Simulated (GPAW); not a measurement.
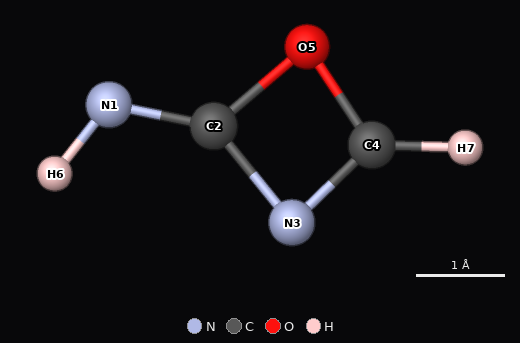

Figure 1. The structure (ball-and-stick view, seen at a tilt; atoms are numbered from 1 in the order of the input).

## Property calculation, with input and output: C2H2N2O

- system: C2H2N2O
- method: PBE/real-space grid, scalar-relativistic datasets (GPAW 26.7.0)

The geometry comes from this level: GFN2-xTB.

### Input file (c2h2n2o.py)
```python
import numpy as np
from ase import Atoms
from ase.units import Debye
from gpaw import GPAW

# Structure
system = Atoms(['N', 'C', 'N', 'C', 'O', 'H', 'H'],
    positions=[[ -1.140690,   0.969250,  -0.941260],
               [ -0.333690,   0.311290,  -0.285680],
               [ -0.172700,  -1.002750,   0.280910],
               [  0.955060,  -0.542330,   0.689060],
               [  0.921860,   0.733600,   0.201950],
               [ -1.994720,   0.490040,  -1.202210],
               [  1.764880,  -0.959110,   1.257230]])
system.center(vacuum=4.5)

# Calculator
calculator = GPAW(mode='fd', xc='PBE', h=0.2, maxiter=100, txt='-')
system.calc = calculator

energy = system.get_potential_energy()
print(f'Energy = {energy:.5f} eV')
forces = system.get_forces()
print('Forces (eV/Ang)')
for symbol, f in zip(system.symbols, forces):
    print(f'{symbol:2} {f[0]:9.4f} {f[1]:9.4f} {f[2]:9.4f}')
dipole = system.get_dipole_moment() / Debye
print(f'Dipole: {np.linalg.norm(dipole):.3f} D')
homo, lumo = calculator.get_homo_lumo()
print(f'HOMO: {homo:.3f} eV')
print(f'LUMO = {lumo:.3f} eV')
print(f'Gap: {lumo - homo:.3f} eV')
```

Hardware: 1 thread of Arm Neoverse V2, 24 GiB of memory available, shared host.

Command:
```bash
python3 c2h2n2o.py
```

### What the program printed
```
__  _  _
 | _ |_)|_||  |
 |__||  | ||/\| - 26.7.0

units:  Angstrom and eV
cores:  1
OpenMP: False

Versions:
  Python: 3.12.14
  ASE:    3.29.0
  Numpy:  2.5.5
  Scipy:  1.18.1
  Libxc:  7.0.0

        _gpaw.cpython-312-aarch64-linux-gnu.so

Input parameters:
  mode=FD(),
  h=0.2,
  maxiter=100,
  xc=XC(name='PBE')

Diagonalizing LCAO Hamiltonian
Converting LCAO to fd mode
        .------------------------------.
       /|                              |
      / |                              |
     /  |                              |
    /   |                              |
   /    |                              |
  /     |                              |
 *      |                              |
 |      |                              |
 |      |                              |
 |      |             COH              |
 |      |         NNC                  |
 |      |       H                      |
 |      |                              |
 |      .------------------------------.
 |     /                              /
 |    /                              /
 |   /                              /
 |  /                              /
 | /                              /
 |/                              /
 *------------------------------*

Atoms  # Å, Bohr magnetons
|   | symbol |        x |        y |        z |    initial magnetic moments |
|---|--------|----------|----------|----------|-----------------------------|
| 0 |      N | 5.354030 | 6.472000 | 4.760950 | ( 0.0000,  0.0000,  0.0000) |
| 1 |      C | 6.161030 | 5.814040 | 5.416530 | ( 0.0000,  0.0000,  0.0000) |
| 2 |      N | 6.322020 | 4.500000 | 5.983120 | ( 0.0000,  0.0000,  0.0000) |
| 3 |      C | 7.449780 | 4.960420 | 6.391270 | ( 0.0000,  0.0000,  0.0000) |
| 4 |      O | 7.416580 | 6.236350 | 5.904160 | ( 0.0000,  0.0000,  0.0000) |
| 5 |      H | 4.500000 | 5.992790 | 4.500000 | ( 0.0000,  0.0000,  0.0000) |
| 6 |      H | 8.259600 | 4.543640 | 6.959440 | ( 0.0000,  0.0000,  0.0000) |

Unit cell  # Å
| periodic |         x |         y |         z |   lengths |    angles |
|----------|-----------|-----------|-----------|-----------|-----------|
|       no | 12.759600 |  0.000000 |  0.000000 | 12.759600 | 90.000000 |
|       no |  0.000000 | 10.972000 |  0.000000 | 10.972000 | 90.000000 |
|       no |  0.000000 |  0.000000 | 11.459440 | 11.459440 | 90.000000 |

Number of symmetries: 1
Symmetry operations  # r_c * U_cc + t_c -> r_c
|   | kind |            matrix            |
|---|------|------------------------------|
| 0 |  E   |  1, 0, 0,  0, 1, 0,  0, 0, 1 |

BZ-sampling:
  Number of BZ points: 1
  Number of IBZ points: 1

  Monkhorst-Pack size: [1, 1, 1]
  Monkhorst-Pack shift: [0, 0, 0]

K-points  # in reciprocal-cell coordinates
|   |                                coordinates |     weight |
|---|--------------------------------------------|------------|
| 0 | (  0.00000000,   0.00000000,   0.00000000) | 1.00000000 |

Uniform wave function grid shape: (np.int64(63), np.int64(55), np.int64(55))
Spin-components: 1 (collinear spins)
Bands:           20
Projectors:      31
Spin-degeneracy: 2
Datatype:        float64

  Storage: CPU
  Wave functions: 30_492_000 bytes (30_492_000 per core)

Parallelization:
  kpt:    1
  domain: 1
  band:   1

Density:
  Valence electrons: 26.0
  Components: 1
  Grid points: [64 56 56]
  Charge: 0.0  # |e|

Potential:
  Grid points: [64 56 56]

species:
  N:
    name:    Nitrogen
    Z:       7.0
    valence: 5
    core:    2
    charge:  0.0  # [|e|]
    file:    N.PBE.gz
    compensation charges:
      type: gauss
      rc: 0.18  # [Å]
      lmax: 2
    cutoffs:
      filter: 1.11  # [Å]
      core: 0.96  # [Å]
    projectors
    | kind |    occ | energy [eV] | rcut [Å] |
    |------|--------|-------------|----------|
    |   2s |  2.000 |     -18.583 |    0.603 |
    |   2p |  3.000 |      -7.089 |    0.529 |
    |    s |        |       8.629 |    0.603 |
    |    p |        |      20.123 |    0.529 |
    |    d |        |       0.000 |    0.577 |

    Using partial waves for N as LCAO basis

  C:
    name:    Carbon
    Z:       6.0
    valence: 4
    core:    2
    charge:  0.0  # [|e|]
    file:    C.PBE.gz
    compensation charges:
      type: gauss
      rc: 0.20  # [Å]
      lmax: 2
    cutoffs:
      filter: 1.14  # [Å]
      core: 1.14  # [Å]
    projectors
    | kind |    occ | energy [eV] | rcut [Å] |
    |------|--------|-------------|----------|
    |   2s |  2.000 |     -13.751 |    0.635 |
    |   2p |  2.000 |      -5.284 |    0.635 |
    |    s |        |      13.461 |    0.635 |
    |    p |        |      21.927 |    0.635 |
    |    d |        |       0.000 |    0.635 |

    Using partial waves for C as LCAO basis

  O:
    name:    Oxygen
    Z:       8.0
    valence: 6
    core:    2
    charge:  0.0  # [|e|]
    file:    O.PBE.gz
    compensation charges:
      type: gauss
      rc: 0.21  # [Å]
      lmax: 2
    cutoffs:
      filter: 1.17  # [Å]
      core: 0.83  # [Å]
    projectors
    | kind |    occ | energy [eV] | rcut [Å] |
    |------|--------|-------------|----------|
    |   2s |  2.000 |     -23.961 |    0.688 |
    |   2p |  4.000 |      -9.029 |    0.598 |
    |    s |        |       3.251 |    0.688 |
    |    p |        |      18.182 |    0.598 |
    |    d |        |       0.000 |    0.619 |

    Using partial waves for O as LCAO basis

  H:
    name:    Hydrogen
    Z:       1.0
    valence: 1
    core:    0
    charge:  0.0  # [|e|]
    file:    H.PBE.gz
    compensation charges:
      type: gauss
      rc: 0.15  # [Å]
      lmax: 2
    cutoffs:
      filter: 0.85  # [Å]
      core: 0.53  # [Å]
    projectors
    | kind |    occ | energy [eV] | rcut [Å] |
    |------|--------|-------------|----------|
    |   1s |  1.000 |      -6.494 |    0.476 |
    |    s |        |      20.717 |    0.476 |
    |    p |        |       0.000 |    0.476 |

    Using partial waves for H as LCAO basis

Reference energy: -7084.531865  # eV

eigensolver:
  PPCG
  Converge bands: occupied
  niter=2

density mixing:
  MSR1-Mixer
  Pratt-step length: 0.05
  Maximum mixing coefficient: 0.75
  Old densities: 10
  SVD Regularization: 0.005
  Good broyden scale: 1.0
  Trust region scale: 1.0
  Backstep threshold: 4.0
  History deletion threshold: 6.0
  Fourier metric: weight=20.0, sigma=0.015

occupation numbers:
  # Zero width

FastPoissonSolver using
    Stencil: 6*3+1=19 point O(h^6) finite-difference Laplacian
    FFT axes: []
    FST axes: [np.int64(1), np.int64(2), np.int64(0)]

xc functional:
  name: PBE with 2 nearest neighbor stencil
interpolation: tri-quintic # 5. degree polynomial

Initialization done in: 1.246 s

convergence criteria:
- Maximum [total energy] change in last 3 cyles: 0.0005 eV / valence electron
- Maximum integral of absolute [dens]ity change: 0.0001 electrons / valence electron
- Maximum integral of absolute [eigenst]ate change: 4e-08 eV^2 / valence electron
maximum number of iterations: 100

SCF iterations
|iter     |     time |      energy | eigst |  dens |
|---------|----------|-------------|-------|-------|
|iter:   1| 00:00:02 |  -50.656479 | +1.21 |       |
|iter:   2| 00:00:03 |  -49.988591 | +0.06 | -0.72 |
|iter:   3| 00:00:04 |  -46.960083 | +0.23 | -0.77 |
|iter:   4| 00:00:05 |  -46.877292 | -0.26 | -1.28 |
|iter:   5| 00:00:06 |  -46.883517 | -1.26 | -1.74 |
|iter:   6| 00:00:07 |  -46.880398c| -1.90 | -2.07 |
|iter:   7| 00:00:08 |  -46.880660c| -2.76 | -2.66 |
|iter:   8| 00:00:09 |  -46.880715c| -3.48 | -3.01 |
|iter:   9| 00:00:10 |  -46.880715c| -4.17 | -3.47 |
|iter:  10| 00:00:11 |  -46.880716c| -4.93 | -3.89 |
|iter:  11| 00:00:12 |  -46.880716c| -5.71 | -4.35c|
|iter:  12| 00:00:13 |  -46.880716c| -6.33 | -5.00c|
|iter:  13| 00:00:14 |  -46.880716c| -6.94 | -5.46c|
|iter:  14| 00:00:15 |  -46.880716c| -7.49c| -5.77c|

Converged in 14 steps
SCF loop duration: 13.778 s (0.984 s/step)
Energy contributions relative to reference atoms: (reference = -7084.531865)

Energy contributions:
  Kinetic:          55.786013
  Coulomb:         -59.463292
  Zero:              2.020674
  External:          0.000000
  Xc:              -45.224112
  Entropy:           0.000000
  Spinorbit:         0.000000
  ----------------------------
  Free energy:     -46.880716
  Extrapolated:    -46.880716

dipole moment: (0.169237, -0.210541, 0.164287)  # |e|*Ang

Fermi level: -5.040
Eigenvalues  # (at kpt = [0.000, 0.000, 0.000])
| band index |      eig [eV] | occ [0-2] |
|------------|---------------|-----------|
|          0 |       -29.480 |     2.000 |
|        ... |               |           |
|          5 |       -13.168 |     2.000 |
|          6 |       -12.474 |     2.000 |
|          7 |       -12.229 |     2.000 |
|          8 |       -11.301 |     2.000 |
|          9 |        -8.500 |     2.000 |
|         10 |        -7.904 |     2.000 |
|         11 |        -7.388 |     2.000 |
|         12 |        -7.101 |     2.000 |
|         13 |        -2.979 |     0.000 |
|         14 |        -0.334 |     0.000 |
|         15 |        -0.011 |     0.000 |
|         16 |         0.178 |     0.000 |
|         17 |         0.652 |     0.000 |
|         18 |         0.808 |     0.000 |
|         19 |         2.130 |     0.000 |

Gap: 4.122 eV
Transition (v -> c):
  (s=0, k=0, n=12, [0.00, 0.00, 0.00]) -> (s=0, k=0, n=13, [0.00, 0.00, 0.00])
No difference between direct/indirect transitions
vacuum-level: 0.000  # V
Energy = -46.88072 eV

Forces  # eV/Ang
|        x |        y |        z |
|----------|----------|----------|
|  0.05426 |  1.06266 | -0.64951 |  # N    0
| -0.47591 | -1.00438 |  0.11509 |  # C    1
| -0.73817 | -1.17346 | -0.19828 |  # N    2
| -0.26533 | -0.03481 | -0.13751 |  # C    3
|  1.42926 |  1.68998 |  0.18064 |  # O    4
| -0.19619 | -0.34980 |  0.02511 |  # H    5
|  0.46251 | -0.10604 |  0.28695 |  # H    6

Force computation time: 0.040  # s
Forces (eV/Ang)
N     0.0543    1.0627   -0.6495
C    -0.4759   -1.0044    0.1151
N    -0.7382   -1.1735   -0.1983
C    -0.2653   -0.0348   -0.1375
O     1.4293    1.6900    0.1806
H    -0.1962   -0.3498    0.0251
H     0.4625   -0.1060    0.2869
Dipole: 1.519 D
HOMO: -7.101 eV
LUMO = -2.979 eV
Gap: 4.122 eV
```

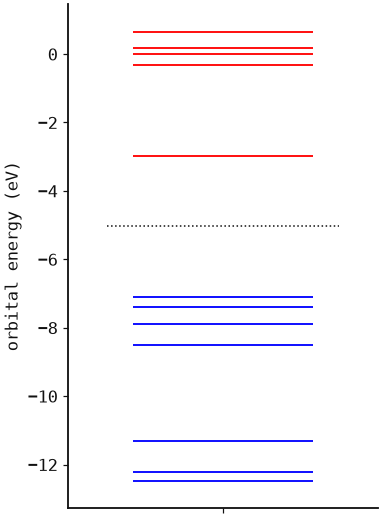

Figure 2. Orbital energies near the frontier; the dotted line parts filled from empty levels, and levels within 0.02 eV of each other stand side by side. Highest filled −7.10 eV, lowest empty −2.98 eV, 4.12 eV apart.

### Key numbers

| quantity | value |
| --- | --- |
| outcome | converged |
| energy relative to the program's reference atoms | −46.8807 eV |
| largest force | 2.221 eV/Å |
| HOMO | −7.10 eV |
| LUMO | −2.98 eV |
| dipole moment | 1.52 D |
| wall time | 16 s |
| peak memory | 0.6 GiB |
